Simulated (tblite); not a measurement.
**A workflow on CH5Ge2NSe (SMILES N#[C][GeH2][Se][GeH3])**

Wanted: a structure relaxation (IPEA1-xTB), then a structure relaxation, then a geometry optimisation of CH5Ge2NSe. The setting varied is the fmax. The job is set up through an ASE script.

The calculation is run with tblite 0.8.0.

3 further runs of the same task are left out: 3 set aside as unsound or not needed.

## (1) The molecule

CH5Ge2NSe has 10 atoms, charge 0, and is taken as a singlet. SMILES: `N#[C][GeH2][Se][GeH3]`. The shape comes from GFN2-xTB, which is rough for such elements, and wasn't checked as a minimum. This is one conformer, not always the lowest. The run starts from this shape.

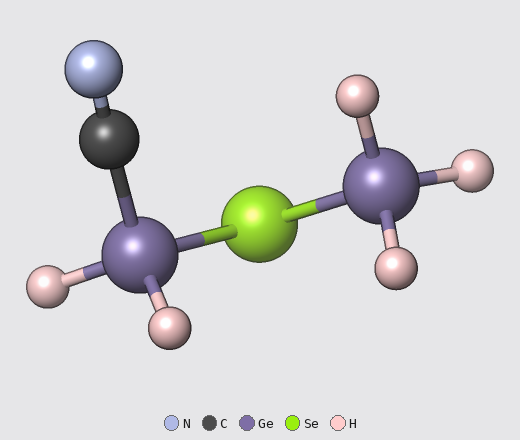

The structure, seen from a chosen angle (nitrogen light blue, carbon dark grey, germanium purple, selenium green, hydrogen pink).

## (2) A geometry optimisation at IPEA1-xTB (run 4)

The input, job.py:

```python
import json
import numpy as np
from ase import Atoms
from ase.units import Bohr
from tblite.ase import TBLite
from ase.units import Debye
from ase.optimize import BFGS

system = Atoms(["N", "C", "Ge", "Se", "Ge", "H", "H", "H", "H", "H"], positions=Bohr * np.array([
    [1.647690, -5.454165, 1.094492],
    [2.018039, -3.588647, 0.064515],
    [2.508328, -0.419066, -1.648351],
    [-1.342405, 1.277908, -2.942020],
    [-2.946952, 1.861796, 1.130037],
    [3.918272, 1.207573, 0.234893],
    [4.136856, -0.952554, -3.921144],
    [-3.321798, -0.603541, 2.480662],
    [-5.427445, 3.192258, 0.829817],
    [-1.190565, 3.478457, 2.677118],
]))
start = system.get_positions()

system.calc = TBLite(method="IPEA1-xTB", multiplicity=1, verbosity=0)
opt = BFGS(system, trajectory="opt.traj", logfile="-")
done = opt.run(fmax=0.05, steps=400)
print("converged:", done, "after", opt.nsteps, "steps")
print(f"Potential energy: {system.get_potential_energy():.6f} eV")
print(f"Dipole: {np.linalg.norm(system.get_dipole_moment()) / Debye:.4f} D")
print("Charges:", np.round(system.get_charges(), 4))
print("Final positions (angstrom):")
for a in system:
    print(f"{a.symbol:<2} {a.x:12.6f} {a.y:12.6f} {a.z:12.6f}")
print(f"largest displacement {np.linalg.norm(system.positions - start, axis=1).max():.4f} angstrom")
json.dump(dict(energy=system.get_potential_energy(), forces=system.get_forces().tolist(), dipole=system.get_dipole_moment().tolist(), charges=system.get_charges().tolist(),
               symbols=system.get_chemical_symbols(), start=start.tolist(), final=system.positions.tolist(), success=bool(done)), open("results.json", "w"))
```

On the command line:

```console
$ python job.py
```

The log of the run:

```text
Step     Time          Energy          fmax
BFGS:    0 hh:mm:ss     -464.890106        1.088149
BFGS:    1 hh:mm:ss     -464.877449        3.081525
BFGS:    2 hh:mm:ss     -464.919613        0.418803
BFGS:    3 hh:mm:ss     -464.925960        0.290989
BFGS:    4 hh:mm:ss     -464.934039        0.417733
BFGS:    5 hh:mm:ss     -464.938890        0.339552
BFGS:    6 hh:mm:ss     -464.945662        0.362147
BFGS:    7 hh:mm:ss     -464.953521        0.464032
BFGS:    8 hh:mm:ss     -464.960370        0.447315
BFGS:    9 hh:mm:ss     -464.965292        0.231009
[... 50 lines of this table left out ...]
BFGS:   60 hh:mm:ss     -465.212823        0.162225
BFGS:   61 hh:mm:ss     -465.213509        0.130885
BFGS:   62 hh:mm:ss     -465.214130        0.060561
BFGS:   63 hh:mm:ss     -465.214452        0.049390
converged: True after 63 steps
Potential energy: -465.214452 eV
Dipole: 3.5252 D
Charges: [-0.1656  0.1476 -0.206   0.1882 -0.283   0.0715  0.0601  0.0664  0.05
  0.0709]
Final positions (angstrom):
N      0.554778    -2.228634     1.087085
C      0.856469    -1.441140     0.304350
Ge     1.250573    -0.011879    -0.933347
Se    -0.722030     0.870338    -1.752196
Ge    -1.391350     0.636944     0.475272
H      2.037773     0.950109    -0.112213
H      2.104391    -0.609417    -1.989497
H     -1.927056    -0.718506     0.760153
H     -2.480366     1.625304     0.724880
H     -0.283171     0.926891     1.435524
largest displacement 0.9776 angstrom
```

It took 1.2 s on 1 thread of Arm Neoverse V1, shared host.

Steps, from the record of the run:

| step | energy from the first frame kept (eV) | largest force (eV/Å) |
| --- | --- | --- |
| 0 | 0.0000 | 1.0881 |
| 3 | -0.0359 | 0.2910 |
| 6 | -0.0556 | 0.3621 |
| 9 | -0.0752 | 0.2310 |
| 12 | -0.1087 | 0.8292 |
| 15 | -0.1637 | 0.4879 |
| 18 | -0.1835 | 0.5959 |
| 21 | -0.1978 | 0.1948 |
| 24 | -0.2020 | 0.1169 |
| 27 | -0.2059 | 0.1226 |
| 30 | -0.2086 | 0.2510 |
| 33 | -0.2170 | 0.1999 |
| 36 | -0.2198 | 0.1077 |
| 39 | -0.2273 | 0.2736 |
| 42 | -0.2323 | 0.2973 |
| 45 | -0.2591 | 0.7054 |
| 48 | -0.2798 | 0.2713 |
| 51 | -0.3022 | 0.1632 |
| 54 | -0.3108 | 0.1753 |
| 57 | -0.3202 | 0.1831 |
| 60 | -0.3227 | 0.1622 |
| 63 | -0.3243 | 0.0494 |

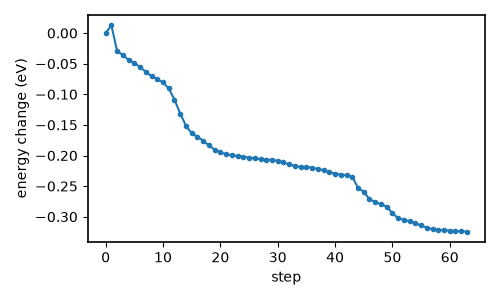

Energy along the run.

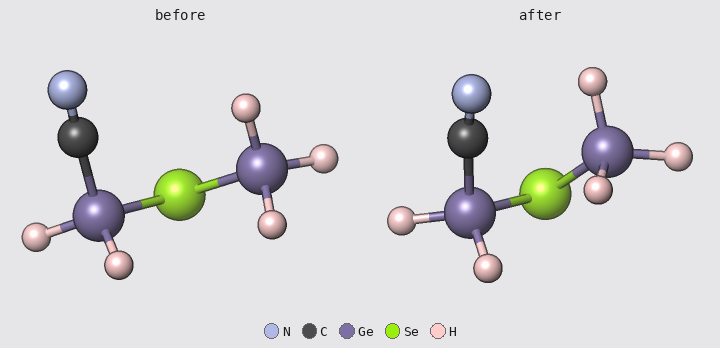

Before and after, at one scale.

After the run. Bond lengths: N1–C2 1.151 Å, C2–Ge3 1.931 Å, Ge3–Se4 2.311 Å, Se4–Ge5 2.338 Å, Ge3–H6 1.490 Å, Ge3–H7 1.484 Å, Ge5–H8 1.485 Å, Ge5–H9 1.492 Å, Ge5–H10 1.495 Å. Some angles: N1–C2–Ge3 174.9°, C2–Ge3–Se4 109.6°, Ge3–Se4–Ge5 82.5°, C2–Ge3–H6 103.4°, C2–Ge3–H7 106.0°, Se4–Ge3–H6 113.6°, Se4–Ge3–H7 113.1°, Se4–Ge5–H8 112.2°, Se4–Ge5–H9 107.6°, Se4–Ge5–H10 112.4°.

## (3) A geometry optimisation at IPEA1-xTB (run 5)

The input, job.py:

```python
"""IPEA1-xTB geometry optimisation with ASE"""
import json
import numpy as np
from ase import Atoms
from ase.units import Bohr
from tblite.ase import TBLite
from ase.units import kcal, mol as mol_
from ase.units import Debye
from ase.optimize import BFGS

atoms = Atoms(["N", "C", "Ge", "Se", "Ge", "H", "H", "H", "H", "H"], positions=Bohr * np.array([
    [1.647690, -5.454165, 1.094492],
    [2.018039, -3.588647, 0.064515],
    [2.508328, -0.419066, -1.648351],
    [-1.342405, 1.277908, -2.942020],
    [-2.946952, 1.861796, 1.130037],
    [3.918272, 1.207573, 0.234893],
    [4.136856, -0.952554, -3.921144],
    [-3.321798, -0.603541, 2.480662],
    [-5.427445, 3.192258, 0.829817],
    [-1.190565, 3.478457, 2.677118],
]))
start = atoms.get_positions()

atoms.calc = TBLite(method="IPEA1-xTB", charge=0, verbosity=0)
opt = BFGS(atoms, trajectory="opt.traj", logfile="-")
done = opt.run(fmax=0.02, steps=400)
print("converged:", done, "after", opt.nsteps, "steps")
print(f"E: {atoms.get_potential_energy() / (kcal / mol_):.6f} kcal/mol")
print(f"Dipole: {np.linalg.norm(atoms.get_dipole_moment()) / Debye:.4f} D")
for a, q in zip(atoms, atoms.get_charges()):
    print(f"{a.symbol}{a.index + 1} {q:+.4f}")
print("Final positions (angstrom):")
for a in atoms:
    print(f"{a.symbol:<2} {a.x:12.6f} {a.y:12.6f} {a.z:12.6f}")
print(f"largest displacement {np.linalg.norm(atoms.positions - start, axis=1).max():.4f} angstrom")
json.dump(dict(energy=atoms.get_potential_energy(), forces=atoms.get_forces().tolist(), dipole=atoms.get_dipole_moment().tolist(), charges=atoms.get_charges().tolist(),
               symbols=atoms.get_chemical_symbols(), start=start.tolist(), final=atoms.positions.tolist(), success=bool(done)), open("results.json", "w"))
```

On the command line:

```console
$ python job.py
```

The log of the run:

```text
Step     Time          Energy          fmax
BFGS:    0 hh:mm:ss     -464.890106        1.088149
BFGS:    1 hh:mm:ss     -464.877449        3.081525
BFGS:    2 hh:mm:ss     -464.919613        0.418803
BFGS:    3 hh:mm:ss     -464.925960        0.290989
BFGS:    4 hh:mm:ss     -464.934039        0.417733
BFGS:    5 hh:mm:ss     -464.938890        0.339552
BFGS:    6 hh:mm:ss     -464.945662        0.362147
BFGS:    7 hh:mm:ss     -464.953521        0.464032
BFGS:    8 hh:mm:ss     -464.960370        0.447315
BFGS:    9 hh:mm:ss     -464.965292        0.231009
[... 59 lines of this table left out ...]
BFGS:   69 hh:mm:ss     -465.215213        0.103629
BFGS:   70 hh:mm:ss     -465.215338        0.055535
BFGS:   71 hh:mm:ss     -465.215405        0.020166
BFGS:   72 hh:mm:ss     -465.215426        0.015074
converged: True after 72 steps
E: -10728.122677 kcal/mol
Dipole: 3.5438 D
N1 -0.1653
C2 +0.1476
Ge3 -0.2063
Se4 +0.1892
Ge5 -0.2832
H6 +0.0713
H7 +0.0599
H8 +0.0662
H9 +0.0502
H10 +0.0704
Final positions (angstrom):
N      0.543399    -2.202968     1.100926
C      0.860861    -1.442618     0.298077
Ge     1.254701    -0.012132    -0.939126
Se    -0.720632     0.870167    -1.750303
Ge    -1.395904     0.632864     0.474987
H      2.046531     0.935721    -0.106618
H      2.110191    -0.597619    -2.000265
H     -1.933505    -0.721696     0.760661
H     -2.484156     1.620428     0.731716
H     -0.281475     0.917863     1.429955
largest displacement 0.9866 angstrom
```

Wall time 1.3 s (1 thread of Arm Neoverse V1, shared host).

The path in brief:

| step | energy from the first frame kept (eV) | largest force (eV/Å) |
| --- | --- | --- |
| 0 | 0.0000 | 1.0881 |
| 3 | -0.0359 | 0.2910 |
| 6 | -0.0556 | 0.3621 |
| 9 | -0.0752 | 0.2310 |
| 12 | -0.1087 | 0.8292 |
| 15 | -0.1637 | 0.4879 |
| 18 | -0.1835 | 0.5959 |
| 21 | -0.1978 | 0.1948 |
| 24 | -0.2020 | 0.1169 |
| 27 | -0.2059 | 0.1226 |
| 30 | -0.2086 | 0.2510 |
| 33 | -0.2170 | 0.1999 |
| 36 | -0.2198 | 0.1077 |
| 39 | -0.2273 | 0.2736 |
| 42 | -0.2323 | 0.2973 |
| 45 | -0.2591 | 0.7054 |
| 48 | -0.2798 | 0.2713 |
| 51 | -0.3022 | 0.1632 |
| 54 | -0.3108 | 0.1753 |
| 57 | -0.3202 | 0.1831 |
| 60 | -0.3227 | 0.1622 |
| 63 | -0.3243 | 0.0494 |
| 66 | -0.3247 | 0.0918 |
| 69 | -0.3251 | 0.1036 |
| 72 | -0.3253 | 0.0151 |

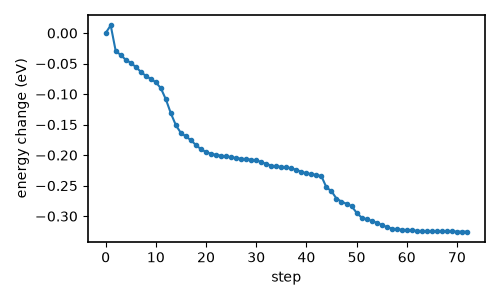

Energy along the run.

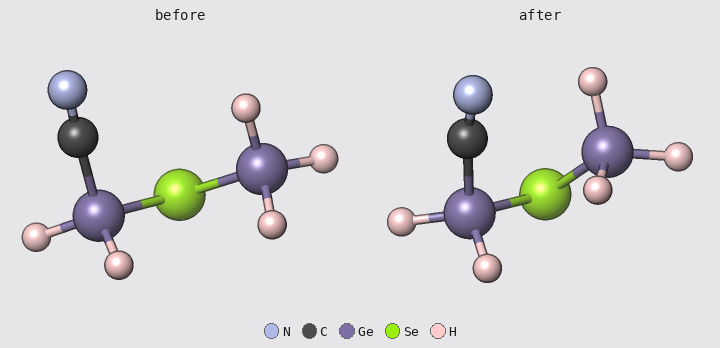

Before and after, at one scale.

After the run. Bond lengths: N1–C2 1.150 Å, C2–Ge3 1.932 Å, Ge3–Se4 2.310 Å, Se4–Ge5 2.338 Å, Ge3–H6 1.489 Å, Ge3–H7 1.483 Å, Ge5–H8 1.485 Å, Ge5–H9 1.492 Å, Ge5–H10 1.495 Å. Some angles: N1–C2–Ge3 173.0°, C2–Ge3–Se4 109.5°, Ge3–Se4–Ge5 82.8°, C2–Ge3–H6 102.8°, C2–Ge3–H7 106.5°, Se4–Ge3–H6 114.1°, Se4–Ge3–H7 113.1°, Se4–Ge5–H8 112.4°, Se4–Ge5–H9 107.9°, Se4–Ge5–H10 111.9°.

## (4) A geometry optimisation at IPEA1-xTB (run 6)

The input, calc.py:

```python
import json
import numpy as np
from ase import Atoms
from ase.units import Bohr
from tblite.ase import TBLite
from ase.units import Hartree
from ase.units import Debye
from ase.optimize import BFGS

molecule = Atoms(["N", "C", "Ge", "Se", "Ge", "H", "H", "H", "H", "H"], positions=Bohr * np.array([
    [1.647690, -5.454165, 1.094492],
    [2.018039, -3.588647, 0.064515],
    [2.508328, -0.419066, -1.648351],
    [-1.342405, 1.277908, -2.942020],
    [-2.946952, 1.861796, 1.130037],
    [3.918272, 1.207573, 0.234893],
    [4.136856, -0.952554, -3.921144],
    [-3.321798, -0.603541, 2.480662],
    [-5.427445, 3.192258, 0.829817],
    [-1.190565, 3.478457, 2.677118],
]))
start = molecule.get_positions()

molecule.calc = TBLite(method="IPEA1-xTB", multiplicity=1, verbosity=0)
opt = BFGS(molecule, trajectory="opt.traj", logfile="-")
done = opt.run(fmax=0.005, steps=400)
print("converged:", done, "after", opt.nsteps, "steps")
print(f"Energy: {molecule.get_potential_energy() / Hartree:.6f} Eh")
print(f"Dipole: {np.linalg.norm(molecule.get_dipole_moment()) / Debye:.4f} D")
print("Charges:", np.round(molecule.get_charges(), 4))
print("Final positions (angstrom):")
for a in molecule:
    print(f"{a.symbol:<2} {a.x:12.6f} {a.y:12.6f} {a.z:12.6f}")
print(f"largest displacement {np.linalg.norm(molecule.positions - start, axis=1).max():.4f} angstrom")
json.dump(dict(energy=molecule.get_potential_energy(), forces=molecule.get_forces().tolist(), dipole=molecule.get_dipole_moment().tolist(), charges=molecule.get_charges().tolist(),
               symbols=molecule.get_chemical_symbols(), start=start.tolist(), final=molecule.positions.tolist(), success=bool(done)), open("results.json", "w"))
```

On the command line:

```console
$ python calc.py
```

The log of the run:

```text
Step     Time          Energy          fmax
BFGS:    0 hh:mm:ss     -464.890106        1.088149
BFGS:    1 hh:mm:ss     -464.877449        3.081525
BFGS:    2 hh:mm:ss     -464.919613        0.418803
BFGS:    3 hh:mm:ss     -464.925960        0.290989
BFGS:    4 hh:mm:ss     -464.934039        0.417733
BFGS:    5 hh:mm:ss     -464.938890        0.339552
BFGS:    6 hh:mm:ss     -464.945662        0.362147
BFGS:    7 hh:mm:ss     -464.953521        0.464032
BFGS:    8 hh:mm:ss     -464.960370        0.447315
BFGS:    9 hh:mm:ss     -464.965292        0.231009
[... 77 lines of this table left out ...]
BFGS:   87 hh:mm:ss     -465.215599        0.007961
BFGS:   88 hh:mm:ss     -465.215614        0.010321
BFGS:   89 hh:mm:ss     -465.215626        0.007850
BFGS:   90 hh:mm:ss     -465.215630        0.003095
converged: True after 90 steps
Energy: -17.096359 Eh
Dipole: 3.5413 D
Charges: [-0.1651  0.1477 -0.2067  0.1893 -0.2833  0.0712  0.0603  0.0662  0.05
  0.0704]
Final positions (angstrom):
N      0.541209    -2.192115     1.107752
C      0.860391    -1.439135     0.298583
Ge     1.257615    -0.013594    -0.943125
Se    -0.714999     0.882293    -1.744722
Ge    -1.396859     0.631626     0.477288
H      2.058012     0.929337    -0.113522
H      2.104957    -0.605830    -2.007089
H     -1.928116    -0.727274     0.752594
H     -2.491118     1.612908     0.731491
H     -0.291080     0.921795     1.440760
largest displacement 0.9797 angstrom
```

Wall time 1.4 s (1 thread of Arm Neoverse V1, shared host).

The path in brief:

| step | energy from the first frame kept (eV) | largest force (eV/Å) |
| --- | --- | --- |
| 0 | 0.0000 | 1.0881 |
| 4 | -0.0439 | 0.4177 |
| 8 | -0.0703 | 0.4473 |
| 12 | -0.1087 | 0.8292 |
| 16 | -0.1694 | 0.2485 |
| 20 | -0.1949 | 0.1818 |
| 24 | -0.2020 | 0.1169 |
| 28 | -0.2066 | 0.0736 |
| 32 | -0.2145 | 0.2867 |
| 36 | -0.2198 | 0.1077 |
| 40 | -0.2297 | 0.2286 |
| 44 | -0.2528 | 0.7013 |
| 48 | -0.2798 | 0.2713 |
| 52 | -0.3051 | 0.2173 |
| 56 | -0.3178 | 0.1763 |
| 60 | -0.3227 | 0.1622 |
| 64 | -0.3245 | 0.0276 |
| 68 | -0.3250 | 0.1300 |
| 72 | -0.3253 | 0.0151 |
| 76 | -0.3254 | 0.0160 |
| 80 | -0.3254 | 0.0069 |
| 84 | -0.3255 | 0.0116 |
| 88 | -0.3255 | 0.0103 |
| 90 | -0.3255 | 0.0031 |

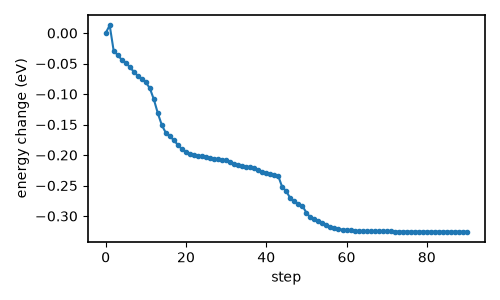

Energy along the run.

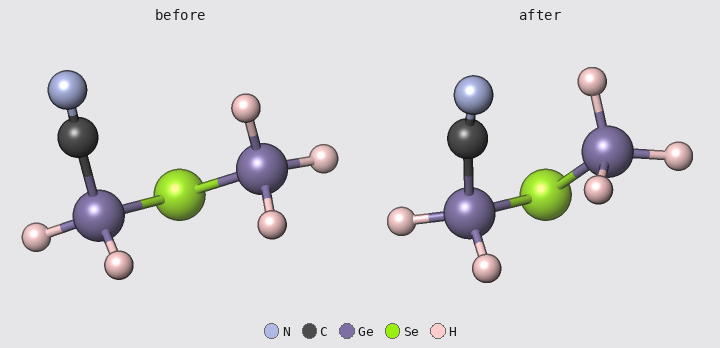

Before and after, at one scale.

After the run. Bond lengths: N1–C2 1.150 Å, C2–Ge3 1.932 Å, Ge3–Se4 2.310 Å, Se4–Ge5 2.338 Å, Ge3–H6 1.489 Å, Ge3–H7 1.483 Å, Ge5–H8 1.485 Å, Ge5–H9 1.492 Å, Ge5–H10 1.495 Å. Some angles: N1–C2–Ge3 172.8°, C2–Ge3–Se4 109.5°, Ge3–Se4–Ge5 83.0°, C2–Ge3–H6 102.7°, C2–Ge3–H7 106.5°, Se4–Ge3–H6 114.0°, Se4–Ge3–H7 113.2°, Se4–Ge5–H8 112.3°, Se4–Ge5–H9 107.8°, Se4–Ge5–H10 112.1°.

## (5) Outcome

| quantity | value |
| --- | --- |
| run 4, IPEA1-xTB: total energy at the end | -17.09632 Eh |
| run 4, IPEA1-xTB: dipole moment | 3.53 D |
| run 5, IPEA1-xTB: total energy at the end | -17.09635 Eh |
| run 5, IPEA1-xTB: dipole moment | 3.54 D |
| run 6, IPEA1-xTB: total energy at the end | -17.09636 Eh |

The optimisation (run 4, IPEA1-xTB) took 63 steps and changed the energy by -0.324 eV. The optimisation (run 5, IPEA1-xTB) took 72 steps and changed the energy by -0.325 eV. The optimisation (run 6, IPEA1-xTB) took 90 steps and changed the energy by -0.326 eV.
